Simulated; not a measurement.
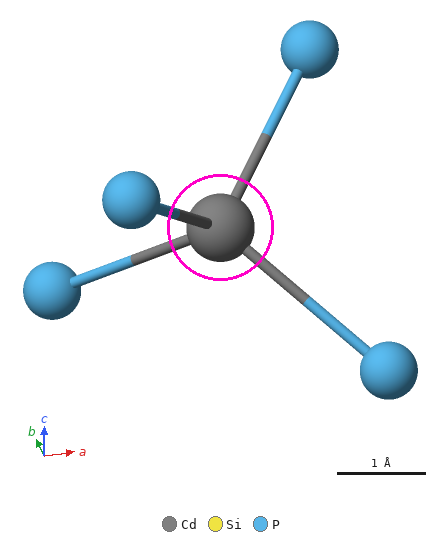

Perfect CdSiP2. The picture is a ball-and-stick view of the atoms within 3.8 Å of one point, seen from a free direction.

These are results of DFT, PBEsol, PAW, plane waves, not measurements. (plane-wave cutoff 420 eV; k-point mesh 1 × 1 × 1; mesh shifted by (0.25, 0.25, 0.25); collinear spin) Fermi-Dirac smearing of 0.01 eV. A uniform background neutralises the charged cell. The axes drawn are those of the host's conventional cell.

A cadmium atom is replaced by copper at the ringed place, in charge state +1. The supercell has 64 sites, and the atoms are relaxed at the host's cell.

Predict the relaxed surroundings of the defect.

Answer. In the host the Cd atom has 4 P at 2.54 Å; the Cu atom ends with 4 P at 2.30 to 2.33 Å. Of the host's atoms, a phosphorus atom moves furthest from its site, by 0.25 Å. The cell ends without a net magnetic moment.

The relaxed defect, seen from the same direction:

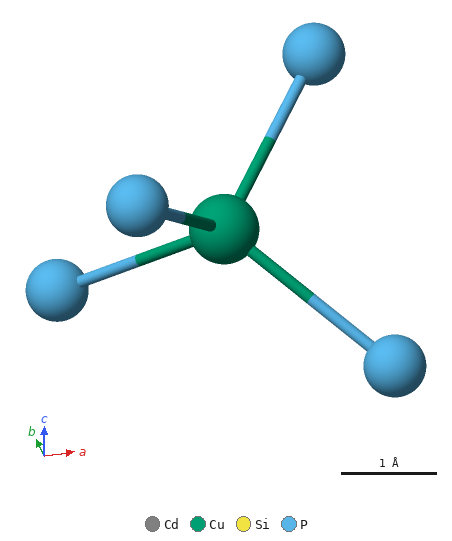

Limits of the set-up: the cell is charged, on a uniform background, and energies carry no finite-size correction.

The run behind this (64 atoms in its input, 3 SCF iterations) took 28 s (wall time) on one NVIDIA H100 GPU, with 4 threads of AMD EPYC 7R13. Launch command: `dft run in.yaml --threads 4 --pin off --max-ram 61750MiB --runs-dir r --events-out ev --progress --plain --backend cuda --devices 0, --max-vram 37GiB`. The machine was shared with other jobs. The program was a development build.
